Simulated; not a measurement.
# The potential step between two gates: 1T-SnS2 bilayer, AA

Two oppositely charged gates put a neutral stack in a displacement field D. The voltage between them is D/ε₀ times an electrical distance, shorter than the real one because the stack screens.

Set-up. Plane waves with PAW datasets (the program's set soft_1), PBE-D3(BJ); isolated slab, charged sheets 5 Å from the outer atoms behind model barriers, atoms held. Voltages count from the uncharged case.

```tsv
run	D/ε₀ (V/nm)	step in an electron's potential, upper less lower gate (eV)
run 1	−1.810	−1.642
run 2	0.000	0.000
run 3	0.905	0.821
run 4	1.810	1.642
run 5	2.714	2.462
run 6	3.619	?
```

**Question.** What value belongs in the row marked “?”, and how far can the other rows tell?

A least-squares line through the 5 rows shown has slope 0.9072 and intercept 0.0000; no row lies more than 0.001 eV off it. The size of the slope, 0.907 nm, is the electrical distance; the sheets are 1.878 nm apart, and screening reaches beyond the outer atoms. At 3.619 it gives 0.9072 × 3.619 + 0.0000 = 3.283 eV, beyond the rows fitted. Rounding and scatter of the rows alone allow about ±0.001 eV there.

The run itself gives 3.281 eV: a miss of −0.002 eV, or 0.1 % of the value. Screening stays linear to within 1 % over this range.

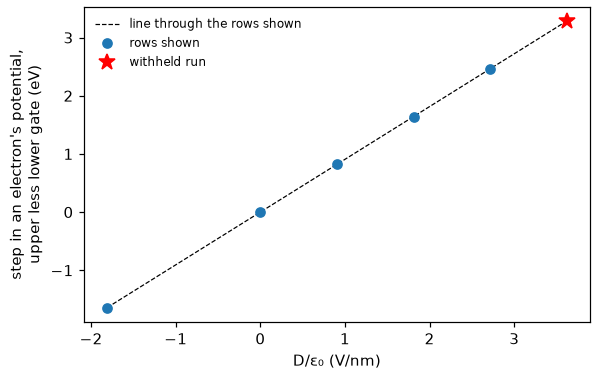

The fit and the withheld run.

**Limits.** The gates are model sheets, not atoms.

Measured cost of this study's runs, whether or not they are used above (PBE-D3(BJ), SnS2, 6 atoms, cutoff 420 eV), all on 4 threads of Intel Xeon Platinum 8488C (Sapphire Rapids), shared host:

| run | k-mesh | runs | wall time |
| --- | --- | --- | --- |
| cell relaxation | 12×12×1 | 1 | 50 s |
| SCF, bands and DOS | 24×24×1 | 3 | 52 to 58 s each |
| SCF and bands | 24×24×1 | 3 | 51 to 55 s each |

[Logs are printed without paths, hosts, clocks, repeated set-up lines and the standing remarks that a program may print on its own settings, such as how far it seeks lower states.]
